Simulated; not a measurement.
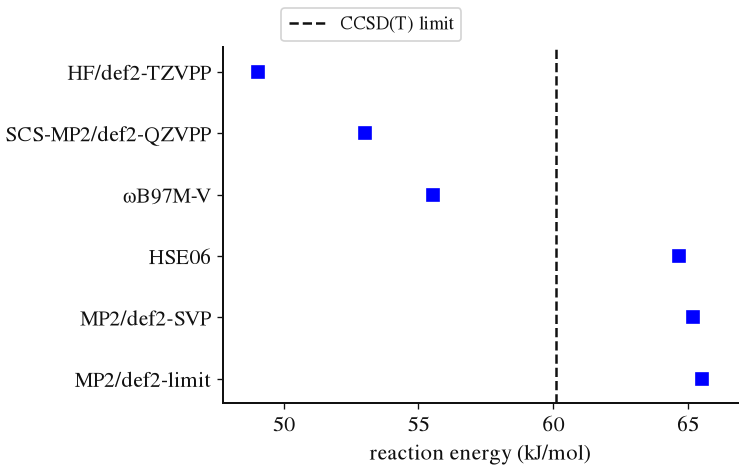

Electronic reaction energy of GeSbH₅ ([GeH3][SbH2]) + H₂O (O) → SbH₃O ([OH][SbH2]) + GeH₄ ([GeH4]) (SMILES in brackets) at several levels (functionals in def2-TZVPP unless a basis is named), isolated molecules at PBE0-D4 triple-zeta geometries, minima by their frequencies, no zero-point or thermal terms. The line is frozen-core CCSD(T) at the basis limit (MP2 extrapolated from triple and quadruple zeta, plus CCSD(T) less MP2 in a smaller set). No dispersion term is added to HSE06. The distance of SCS-MP2/def2-QZVPP and MP2/def2-SVP to the limit includes basis error. Core potentials past Kr.

**What do zero-point energy and temperature add?**

Zero-point change −4.6 kJ/mol; at 298.15 K and 1 bar the CCSD(T) limit plus thermal terms gives an enthalpy of reaction of 52.8 and a free energy of 56.8 kJ/mol (harmonic PBE0-D4 modes, ideal gas).

**Which level comes closest to the line (CCSD(T) limit), and which misses most?**

Closest HSE06 (64.7 kJ/mol) and ωB97M-V (55.5 kJ/mol), against 60.1 kJ/mol; farthest HF/def2-TZVPP (49.1 kJ/mol).

Note: no scalar relativity up to krypton; outer-core shells are correlated without core-valence functions, which makes the correlated values less sure; spin-orbit coupling is left out, and with Sb it can shift these values.
